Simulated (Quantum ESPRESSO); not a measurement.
# Al2O3(0001), one Al layer on each face, stepped through the number of units, part 12 of 13

Aim: how the results for Al2O3(0001), one Al layer on each face change with the number of units.

Quantum ESPRESSO 7.5; plane-wave DFT, PBE, GBRV ultrasoft pseudopotentials.

So far. Step 17 (Relaxation with pw.x, 4 units): The relaxation lowers the energy by 244 meV an atom. Step 21 (Relaxing the ions, 5 units): The relaxation lowers the energy by 195 meV an atom.

## Step 25: Relaxing the ions, 6 units

System of this step: Al2O3(0001), one Al layer on each face, 6 units. The cell holds 30 atoms: 12 Al and 18 O. Cell: a = 4.815 Å, b = 4.815 Å, c = 28.671 Å, α = 90.0°, β = 90.0°, γ = 120.0°. It derives from Al2O3. Vacuum lies along c.

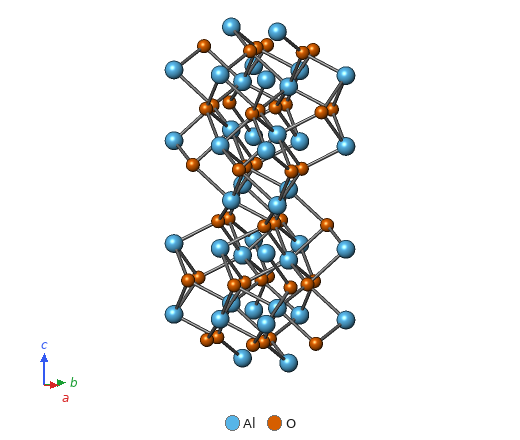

The cell of this step (aluminium blue, oxygen orange). 2×1×1 cells are drawn. Some periodic images of atoms are drawn too.

Contents of m4.relax.in:

```
&control
  prefix = 'm4.relax'
  outdir = './out'
  pseudo_dir = './pseudo'
  nstep = 90
  forc_conv_thr = 6e-05
  calculation = 'relax'
  etot_conv_thr = 1e-07
/
&system
  ibrav = 0
  nat = 30
  ntyp = 2
  ecutwfc = 40
  ecutrho = 200
  occupations = 'fixed'
/
&electrons
  conv_thr = 1e-10
  mixing_beta = 0.4
  electron_maxstep = 120
/
&ions
/
ATOMIC_SPECIES
  Al  26.9815  al_pbe_v1.uspp.F.UPF
  O   15.9990  o_pbe_v1.2.uspp.F.UPF
CELL_PARAMETERS angstrom
  4.81477010500000 0.00000000000000 0.00000000000000
  -2.40738505250000 4.16971322504447 0.00000000000000
  0.00000000000000 0.00000000000000 28.67136911275239
ATOMIC_POSITIONS crystal
  Al  0.333333333300 0.666666666700 0.279425352449
  O   0.360666666700 0.333333333300 0.309059342494
  O   0.666666666700 0.027333333300 0.309059342494
  O   0.972666666700 0.639333333300 0.309059342494
  Al  0.000000000000 0.000000000000 0.338693332539
  Al  0.666666666700 0.333333333300 0.355801615451
  O   0.306000000000 0.000000000000 0.385435605496
  O   0.000000000000 0.306000000000 0.385435605496
  O   0.694000000000 0.694000000000 0.385435605496
  Al  0.333333333300 0.666666666700 0.415069595541
  Al  0.000000000000 0.000000000000 0.432177878454
  O   0.027333333300 0.666666666700 0.461811868499
  O   0.333333333300 0.360666666700 0.461811868499
  O   0.639333333300 0.972666666700 0.461811868499
  Al  0.666666666700 0.333333333300 0.491445858544
  Al  0.333333333300 0.666666666700 0.508554141456
  O   0.972666666700 0.333333333300 0.538188131501
  O   0.666666666700 0.639333333300 0.538188131501
  O   0.360666666700 0.027333333300 0.538188131501
  Al  0.000000000000 0.000000000000 0.567822121546
  Al  0.666666666700 0.333333333300 0.584930404459
  O   0.694000000000 0.000000000000 0.614564394504
  O   0.000000000000 0.694000000000 0.614564394504
  O   0.306000000000 0.306000000000 0.614564394504
  Al  0.333333333300 0.666666666700 0.644198384549
  Al  0.000000000000 0.000000000000 0.661306667461
  O   0.639333333300 0.666666666700 0.690940657506
  O   0.333333333300 0.972666666700 0.690940657506
  O   0.027333333300 0.360666666700 0.690940657506
  Al  0.666666666700 0.333333333300 0.720574647551
K_POINTS automatic
  6 6 1 0 0 0
```

The run is started by

```
> OMP_NUM_THREADS=1 mpirun -n 8 pw.x -nk 2 -in m4.relax.in > m4.relax.out
```

Output:

```text
[banner, memory and clock lines left out]
Program PWSCF v.7.5 starts
[...]
Message from routine setup:
[...]
number of electrons       =       144.00
     number of Kohn-Sham states=           72
     kinetic-energy cutoff     =      40.0000  Ry
     charge density cutoff     =     200.0000  Ry
[...]
number of k points=     8
[...]
Dense  grid:   185709 G-vectors     FFT dimensions: (  45,  45, 243)
[...]
negative rho (up, down):  4.773E-04 0.000E+00
     Starting wfcs are  120 randomized atomic wfcs
[...]
negative rho (up, down):  5.132E-04 0.000E+00
[...]
estimated scf accuracy    <       8.23680291 Ry
[...]
negative rho (up, down):  6.670E-04 0.000E+00
[...]
estimated scf accuracy    <       0.34184391 Ry
[...]
negative rho (up, down):  7.508E-04 0.000E+00
[...]
estimated scf accuracy    <       0.43553369 Ry
[...]
negative rho (up, down):  7.826E-04 0.000E+00
[...]
estimated scf accuracy    <       0.12168726 Ry
[...]
negative rho (up, down):  8.635E-04 0.000E+00
[...]
estimated scf accuracy    <       0.14840716 Ry
[...]
negative rho (up, down):  9.049E-04 0.000E+00
[...]
estimated scf accuracy    <       0.01398776 Ry
[...]
negative rho (up, down):  9.435E-04 0.000E+00
[...]
estimated scf accuracy    <       0.00078393 Ry
[...]
negative rho (up, down):  9.833E-04 0.000E+00
[...]
estimated scf accuracy    <       0.00003488 Ry
[...]
negative rho (up, down):  9.919E-04 0.000E+00
[...]
estimated scf accuracy    <       0.00001016 Ry
[...]
negative rho (up, down):  9.984E-04 0.000E+00
[...]
estimated scf accuracy    <       0.00000045 Ry
[...]
negative rho (up, down):  1.002E-03 0.000E+00
[...]
estimated scf accuracy    <       0.00000027 Ry
[...]
negative rho (up, down):  1.003E-03 0.000E+00
[...]
estimated scf accuracy    <       0.00000007 Ry
[...]
negative rho (up, down):  1.004E-03 0.000E+00
[...]
estimated scf accuracy    <       0.00000002 Ry
[...]
negative rho (up, down):  1.004E-03 0.000E+00
[...]
estimated scf accuracy    <          3.4E-09 Ry
[...]
negative rho (up, down):  1.005E-03 0.000E+00
[...]
estimated scf accuracy    <          9.1E-10 Ry
[...]
negative rho (up, down):  1.005E-03 0.000E+00
[...]
estimated scf accuracy    <          1.3E-10 Ry
[...]
negative rho (up, down):  1.005E-03 0.000E+00
[...]
highest occupied level (ev):     1.8600
!    total energy              =    -665.17203074 Ry
     estimated scf accuracy    <          7.1E-11 Ry
[...]
one-electron contribution =   -9818.16573373 Ry
     hartree contribution      =    4981.47594461 Ry
     xc contribution           =    -185.97317607 Ry
     ewald contribution        =    4357.49093445 Ry
     convergence has been achieved in  17 iterations
     negative rho (up, down):  1.005E-03 0.000E+00
[...]
Total force =     0.447158     Total SCF correction =     0.000029
[...]
negative rho (up, down):  2.477E-03 0.000E+00
[...]
negative rho (up, down):  1.381E-03 0.000E+00
[...]
estimated scf accuracy    <       0.02241069 Ry
[...]
negative rho (up, down):  1.137E-03 0.000E+00
[...]
estimated scf accuracy    <       0.00233728 Ry
[...]
negative rho (up, down):  1.088E-03 0.000E+00
[...]
estimated scf accuracy    <       0.00037972 Ry
[...]
negative rho (up, down):  1.070E-03 0.000E+00
[...]
estimated scf accuracy    <       0.00005742 Ry
[...]
negative rho (up, down):  1.065E-03 0.000E+00
[...]
estimated scf accuracy    <       0.00000983 Ry
[...]
negative rho (up, down):  1.064E-03 0.000E+00
[...]
estimated scf accuracy    <       0.00000181 Ry
[...]
negative rho (up, down):  1.064E-03 0.000E+00
[...]
estimated scf accuracy    <       0.00000025 Ry
[...]
negative rho (up, down):  1.065E-03 0.000E+00
[...]
estimated scf accuracy    <       0.00000003 Ry
[...]
negative rho (up, down):  1.066E-03 0.000E+00
[...]
estimated scf accuracy    <          8.3E-09 Ry
[...]
negative rho (up, down):  1.066E-03 0.000E+00
[...]
estimated scf accuracy    <          5.5E-09 Ry
[...]
negative rho (up, down):  1.067E-03 0.000E+00
[...]
estimated scf accuracy    <          1.4E-10 Ry
[...]
negative rho (up, down):  1.067E-03 0.000E+00
[...]
estimated scf accuracy    <          4.0E-10 Ry
[...]
negative rho (up, down):  1.067E-03 0.000E+00
[...]
highest occupied level (ev):     1.3908
!    total energy              =    -665.33696659 Ry
     estimated scf accuracy    <          5.3E-12 Ry
[...]
one-electron contribution =   -9803.77137203 Ry
     hartree contribution      =    4973.94980255 Ry
     xc contribution           =    -186.24440906 Ry
     ewald contribution        =    4350.72901196 Ry
     convergence has been achieved in  13 iterations
     negative rho (up, down):  1.067E-03 0.000E+00
[...]
Total force =     0.290842     Total SCF correction =     0.000007
[...]
negative rho (up, down):  3.965E-03 0.000E+00
[...]
negative rho (up, down):  2.162E-03 0.000E+00
[...]
estimated scf accuracy    <       0.01776788 Ry
[...]
negative rho (up, down):  1.508E-03 0.000E+00
[...]
estimated scf accuracy    <       0.00220891 Ry
[...]
negative rho (up, down):  1.260E-03 0.000E+00
[...]
estimated scf accuracy    <       0.00049293 Ry
[...]
negative rho (up, down):  1.205E-03 0.000E+00
[...]
estimated scf accuracy    <       0.00006858 Ry
[...]
negative rho (up, down):  1.195E-03 0.000E+00
[...]
estimated scf accuracy    <       0.00000955 Ry
[...]
negative rho (up, down):  1.193E-03 0.000E+00
[...]
estimated scf accuracy    <       0.00000092 Ry
[...]
negative rho (up, down):  1.194E-03 0.000E+00
[...]
estimated scf accuracy    <       0.00000023 Ry
[...]
negative rho (up, down):  1.195E-03 0.000E+00
[...]
estimated scf accuracy    <       0.00000004 Ry
[...]
negative rho (up, down):  1.195E-03 0.000E+00
[...]
estimated scf accuracy    <          1.8E-09 Ry
[...]
negative rho (up, down):  1.196E-03 0.000E+00
[...]
estimated scf accuracy    <          2.3E-09 Ry
[...]
negative rho (up, down):  1.196E-03 0.000E+00
[...]
highest occupied level (ev):     0.8919
!    total energy              =    -665.43279660 Ry
     estimated scf accuracy    <          9.7E-11 Ry
[...]
one-electron contribution =   -9787.70763839 Ry
     hartree contribution      =    4964.36075821 Ry
     xc contribution           =    -186.51853267 Ry
     ewald contribution        =    4344.43261625 Ry
     convergence has been achieved in  11 iterations
     negative rho (up, down):  1.196E-03 0.000E+00
[...]
Total force =     0.171876     Total SCF correction =     0.000036
[...]
negative rho (up, down):  1.409E-02 0.000E+00
[...]
negative rho (up, down):  3.615E-03 0.000E+00
[...]
estimated scf accuracy    <       0.01534453 Ry
[...]
negative rho (up, down):  1.704E-03 0.000E+00
[...]
estimated scf accuracy    <       0.00254298 Ry
[...]
negative rho (up, down):  1.301E-03 0.000E+00
[...]
estimated scf accuracy    <       0.00052767 Ry
[...]
negative rho (up, down):  1.245E-03 0.000E+00
[...]
estimated scf accuracy    <       0.00007164 Ry
[...]
negative rho (up, down):  1.233E-03 0.000E+00
[...]
estimated scf accuracy    <       0.00000811 Ry
[...]
negative rho (up, down):  1.230E-03 0.000E+00
[...]
estimated scf accuracy    <       0.00000054 Ry
[...]
negative rho (up, down):  1.230E-03 0.000E+00
[...]
estimated scf accuracy    <       0.00000025 Ry
[...]
negative rho (up, down):  1.231E-03 0.000E+00
[...]
estimated scf accuracy    <       0.00000008 Ry
[...]
negative rho (up, down):  1.231E-03 0.000E+00
[...]
estimated scf accuracy    <          5.2E-09 Ry
[...]
negative rho (up, down):  1.231E-03 0.000E+00
[...]
estimated scf accuracy    <          3.1E-10 Ry
[...]
negative rho (up, down):  1.232E-03 0.000E+00
[...]
estimated scf accuracy    <          1.9E-10 Ry
[...]
negative rho (up, down):  1.232E-03 0.000E+00
[...]
highest occupied level (ev):     0.4402
!    total energy              =    -665.48993662 Ry
     estimated scf accuracy    <          8.0E-12 Ry
[...]
one-electron contribution =   -9778.69805606 Ry
     hartree contribution      =    4957.74622295 Ry
     xc contribution           =    -186.69864866 Ry
     ewald contribution        =    4342.16054516 Ry
     convergence has been achieved in  12 iterations
     negative rho (up, down):  1.232E-03 0.000E+00
[...]
Total force =     0.131377     Total SCF correction =     0.000008
[...]
negative rho (up, down):  1.488E-02 0.000E+00
[...]
negative rho (up, down):  4.111E-03 0.000E+00
[...]
estimated scf accuracy    <       0.01826398 Ry
[...]
negative rho (up, down):  1.741E-03 0.000E+00
[...]
estimated scf accuracy    <       0.00272833 Ry
[...]
negative rho (up, down):  1.330E-03 0.000E+00
[...]
estimated scf accuracy    <       0.00043879 Ry
[...]
negative rho (up, down):  1.253E-03 0.000E+00
[...]
estimated scf accuracy    <       0.00008416 Ry
[...]
negative rho (up, down):  1.239E-03 0.000E+00
[...]
estimated scf accuracy    <       0.00001000 Ry
[...]
negative rho (up, down):  1.235E-03 0.000E+00
[...]
estimated scf accuracy    <       0.00000156 Ry
[...]
negative rho (up, down):  1.235E-03 0.000E+00
[...]
estimated scf accuracy    <       0.00000026 Ry
[...]
negative rho (up, down):  1.235E-03 0.000E+00
[...]
estimated scf accuracy    <       0.00000027 Ry
[...]
negative rho (up, down):  1.236E-03 0.000E+00
[...]
estimated scf accuracy    <          1.4E-09 Ry
[...]
negative rho (up, down):  1.236E-03 0.000E+00
[...]
estimated scf accuracy    <          8.1E-09 Ry
[...]
negative rho (up, down):  1.236E-03 0.000E+00
[...]
estimated scf accuracy    <          3.2E-10 Ry
[...]
negative rho (up, down):  1.237E-03 0.000E+00
[...]
highest occupied level (ev):     0.0233
!    total energy              =    -665.51791510 Ry
     estimated scf accuracy    <          8.2E-11 Ry
[...]
one-electron contribution =   -9776.06012462 Ry
     hartree contribution      =    4954.30957110 Ry
     xc contribution           =    -186.74501559 Ry
     ewald contribution        =    4342.97765400 Ry
     convergence has been achieved in  12 iterations
     negative rho (up, down):  1.237E-03 0.000E+00
[...]
Total force =     0.072604     Total SCF correction =     0.000031
[...]
negative rho (up, down):  2.350E-03 0.000E+00
[...]
negative rho (up, down):  1.628E-03 0.000E+00
[...]
estimated scf accuracy    <       0.00303862 Ry
[...]
negative rho (up, down):  1.348E-03 0.000E+00
[...]
estimated scf accuracy    <       0.00050071 Ry
[...]
negative rho (up, down):  1.293E-03 0.000E+00
[...]
estimated scf accuracy    <       0.00008012 Ry
[...]
negative rho (up, down):  1.269E-03 0.000E+00
[...]
estimated scf accuracy    <       0.00001355 Ry
[...]
negative rho (up, down):  1.265E-03 0.000E+00
[...]
estimated scf accuracy    <       0.00000175 Ry
[...]
negative rho (up, down):  1.265E-03 0.000E+00
[...]
estimated scf accuracy    <       0.00000025 Ry
[...]
negative rho (up, down):  1.265E-03 0.000E+00
[...]
estimated scf accuracy    <       0.00000003 Ry
[...]
negative rho (up, down):  1.266E-03 0.000E+00
[...]
estimated scf accuracy    <       0.00000002 Ry
[...]
negative rho (up, down):  1.266E-03 0.000E+00
[...]
estimated scf accuracy    <          6.5E-09 Ry
[...]
negative rho (up, down):  1.266E-03 0.000E+00
[...]
estimated scf accuracy    <          1.7E-10 Ry
[...]
negative rho (up, down):  1.266E-03 0.000E+00
[...]
highest occupied level (ev):    -0.1489
!    total energy              =    -665.52400621 Ry
[...]
negative rho (up, down):  1.326E-03 0.000E+00
[...]
estimated scf accuracy    <          1.7E-10 Ry
[...]
negative rho (up, down):  1.326E-03 0.000E+00
[...]
estimated scf accuracy    <          9.2E-11 Ry
[...]
negative rho (up, down):  1.326E-03 0.000E+00
[...]
highest occupied level (ev):    -0.2229
!    total energy              =    -665.53035883 Ry
     estimated scf accuracy    <          2.5E-12 Ry
[...]
one-electron contribution =   -9950.76298196 Ry
     hartree contribution      =    5040.46499859 Ry
     xc contribution           =    -186.96049737 Ry
     ewald contribution        =    4431.72812191 Ry
     convergence has been achieved in   9 iterations
     negative rho (up, down):  1.326E-03 0.000E+00
[...]
Total force =     0.004860     Total SCF correction =     0.000002
[...]
negative rho (up, down):  1.323E-03 0.000E+00
[...]
negative rho (up, down):  1.323E-03 0.000E+00
[...]
estimated scf accuracy    <       0.00002126 Ry
[...]
negative rho (up, down):  1.323E-03 0.000E+00
[...]
estimated scf accuracy    <       0.00000281 Ry
[...]
negative rho (up, down):  1.323E-03 0.000E+00
[...]
estimated scf accuracy    <       0.00000034 Ry
[...]
negative rho (up, down):  1.323E-03 0.000E+00
[...]
estimated scf accuracy    <       0.00000004 Ry
[...]
negative rho (up, down):  1.323E-03 0.000E+00
[...]
estimated scf accuracy    <          4.3E-09 Ry
[...]
negative rho (up, down):  1.323E-03 0.000E+00
[...]
estimated scf accuracy    <          4.7E-10 Ry
[...]
negative rho (up, down):  1.323E-03 0.000E+00
[...]
estimated scf accuracy    <          3.5E-11 Ry
[...]
negative rho (up, down):  1.324E-03 0.000E+00
[...]
```

The job ended after 28 min (8 MPI ranks of Arm Neoverse N1, shared host; peak memory 1.4 GiB).

Step by step (22 of 23):

| step | energy less that of the first step (eV) | largest force (eV/Å) |
| --- | --- | --- |
| 1 | 0.0000 | 6.6459 |
| 2 | -2.2441 | 4.6656 |
| 3 | -3.5479 | 2.3224 |
| 4 | -4.3253 | 1.1726 |
| 5 | -4.7060 | 0.5790 |
| 6 | -4.7889 | 0.4146 |
| 7 | -4.8306 | 0.2523 |
| 8 | -4.8434 | 0.1548 |
| 9 | -4.8494 | 0.1502 |
| 10 | -4.8542 | 0.1258 |
| 11 | -4.8584 | 0.1032 |
| 13 | -4.8678 | 0.0833 |
| 14 | -4.8716 | 0.0738 |
| 15 | -4.8736 | 0.0650 |
| 16 | -4.8746 | 0.0517 |
| 17 | -4.8753 | 0.0435 |
| 18 | -4.8758 | 0.0280 |
| 19 | -4.8759 | 0.0120 |
| 20 | -4.8760 | 0.0071 |
| 21 | -4.8760 | 0.0031 |
| 22 | -4.8760 | 0.0016 |
| 23 | -4.8760 | 0.0006 |

The atoms that moved most (Å):

```csv
atom,dx,dy,dz,length
Al1,0.000,0.000,0.742,0.742
Al30,0.000,0.000,-0.742,0.742
Al6,0.000,0.000,-0.190,0.190
Al25,0.000,0.000,0.190,0.190
O29,0.032,-0.073,0.001,0.080
O4,-0.032,0.073,-0.001,0.080
O27,0.047,0.064,0.001,0.080
O2,-0.047,-0.064,-0.001,0.080
```

The relaxation lowers the energy by 163 meV an atom.

Read from the output:

| Property | Result |
| --- | --- |
| free energy | -9055.0025 eV |
| valence top, on the run's zero | -0.221 eV |

## Step 26: Ground state, 6 units

Contents of m4.f0.in:

```
&control
  prefix = 'm4.f0'
  outdir = './out'
  pseudo_dir = './pseudo'
  calculation = 'scf'
  tprnfor = .true.
  tefield = .true.
  dipfield = .true.
/
&system
  ibrav = 0
  nat = 30
  ntyp = 2
  ecutwfc = 40
  ecutrho = 200
  occupations = 'fixed'
  edir = 3
  emaxpos = 0.97
  eopreg = 0.04
  eamp = 0.0
  nbnd = 76
/
&electrons
  conv_thr = 1e-09
  mixing_beta = 0.4
  electron_maxstep = 120
  mixing_mode = 'plain'
/
ATOMIC_SPECIES
  Al  26.9815  al_pbe_v1.uspp.F.UPF
  O   15.9990  o_pbe_v1.2.uspp.F.UPF
CELL_PARAMETERS angstrom
  4.81477010500000 0.00000000000000 0.00000000000000
  -2.40738505250000 4.16971322504447 0.00000000000000
  0.00000000000000 0.00000000000000 28.67136911275239
ATOMIC_POSITIONS crystal
  Al  0.333333333300 0.666666666700 0.305311630100
  O   0.343221235000 0.317913425300 0.309011057000
  O   0.682086574700 0.025307809700 0.309011057000
  O   0.974692190300 0.656778765000 0.309011057000
  Al  0.000000000000 0.000000000000 0.339735293400
  Al  0.666666666700 0.333333333300 0.349191962300
  O   0.310694204500 -0.001026711700 0.384801368400
  O   0.001026711700 0.311720916200 0.384801368400
  O   0.688279083800 0.689305795500 0.384801368400
  Al  0.333333333300 0.666666666700 0.415951433400
  Al  0.000000000000 0.000000000000 0.431784525200
  O   0.027677522500 0.668024922600 0.461822500300
  O   0.331975077400 0.359652599900 0.461822500300
  O   0.640347400100 0.972322477500 0.461822500300
  Al  0.666666666700 0.333333333300 0.490746408200
  Al  0.333333333300 0.666666666700 0.509253591800
  O   0.972322477500 0.331975077400 0.538177499700
  O   0.668024922600 0.640347400100 0.538177499700
  O   0.359652599900 0.027677522500 0.538177499700
  Al  0.000000000000 0.000000000000 0.568215474800
  Al  0.666666666700 0.333333333300 0.584048566600
  O   0.689305795500 0.001026711700 0.615198631600
  O   -0.001026711700 0.688279083800 0.615198631600
  O   0.311720916200 0.310694204500 0.615198631600
  Al  0.333333333300 0.666666666700 0.650808037700
  Al  0.000000000000 0.000000000000 0.660264706600
  O   0.656778765000 0.682086574700 0.690988943000
  O   0.317913425300 0.974692190300 0.690988943000
  O   0.025307809700 0.343221235000 0.690988943000
  Al  0.666666666700 0.333333333300 0.694688369900
K_POINTS automatic
  6 6 1 0 0 0
```

The run is started by

```
> OMP_NUM_THREADS=1 mpirun -n 8 pw.x -nk 2 -in m4.f0.in > m4.f0.out
```

Output:

```text
[banner, memory and clock lines left out]
Program PWSCF v.7.5 starts
[...]
number of electrons       =       144.00
     number of Kohn-Sham states=           76
     kinetic-energy cutoff     =      40.0000  Ry
     charge density cutoff     =     200.0000  Ry
[...]
number of k points=    20
[...]
Dense  grid:   185709 G-vectors     FFT dimensions: (  45,  45, 243)
[...]
negative rho (up, down):  5.560E-04 0.000E+00
[...]
Starting wfcs are  120 randomized atomic wfcs
[...]
negative rho (up, down):  6.266E-04 0.000E+00
[...]
estimated scf accuracy    <       7.00436553 Ry
[...]
negative rho (up, down):  8.036E-04 0.000E+00
[...]
estimated scf accuracy    <       0.22370156 Ry
[...]
negative rho (up, down):  1.211E-03 0.000E+00
[...]
estimated scf accuracy    <       0.09272076 Ry
[...]
negative rho (up, down):  1.301E-03 0.000E+00
[...]
estimated scf accuracy    <       0.02481156 Ry
[...]
negative rho (up, down):  1.289E-03 0.000E+00
[...]
estimated scf accuracy    <       0.00228126 Ry
[...]
negative rho (up, down):  1.292E-03 0.000E+00
[...]
estimated scf accuracy    <       0.00142823 Ry
[...]
negative rho (up, down):  1.305E-03 0.000E+00
[...]
estimated scf accuracy    <       0.00010876 Ry
[...]
negative rho (up, down):  1.312E-03 0.000E+00
[...]
estimated scf accuracy    <       0.00003262 Ry
[...]
negative rho (up, down):  1.316E-03 0.000E+00
[...]
estimated scf accuracy    <       0.00000142 Ry
[...]
negative rho (up, down):  1.318E-03 0.000E+00
[...]
estimated scf accuracy    <       0.00000005 Ry
[...]
negative rho (up, down):  1.319E-03 0.000E+00
[...]
Total length         52.0138 bohr
[...]
estimated scf accuracy    <          7.9E-09 Ry
[...]
negative rho (up, down):  1.322E-03 0.000E+00
[...]
Computed dipole along edir(3) :
        Dipole                0.0000 Ry au,          0.0000 Debye
        Dipole field          0.0000 Ry au,
        Potential amp.       -0.0000 Ry
        Total length         52.0138 bohr
[...]
highest occupied, lowest unoccupied level (ev):    -0.2211    4.5195
!    total energy              =    -665.53041004 Ry
     estimated scf accuracy    <          5.0E-10 Ry
[...]
one-electron contribution =   -9959.63224327 Ry
     hartree contribution      =    5044.90897313 Ry
     xc contribution           =    -186.97080014 Ry
     ewald contribution        =    4436.16366023 Ry
     electric field correction =       0.00000000 Ry
     convergence has been achieved in  12 iterations
     negative rho (up, down):  1.322E-03 0.000E+00
[...]
Total force =     0.000098     Total SCF correction =     0.000023
[...]
```

Wall time 3.8 min (8 MPI ranks); peak memory 1.4 GiB.

Read from the output:

- dipole along the normal: 0 e·Å
- valence top, on the run's zero: -0.2211 eV
- conduction bottom, on the run's zero: 4.519 eV
- gap by band count: 4.741 eV

(Continued in part 13 of 13.)

[Logs are printed without paths, hosts, clocks, repeated set-up lines and the standing remarks that a program may print on its own settings, such as how far it seeks lower states.]

[Hosts, paths, dates, database ids (printed as entryN), source tags and the programs' standing remarks are cut or masked in the printed files.]

[Maps of the electrostatic potential energy from the unnamed code leave out the sawtooth potential of an applied field or a dipole correction, so their vacuum need not be flat; planar profiles and work functions include it.]
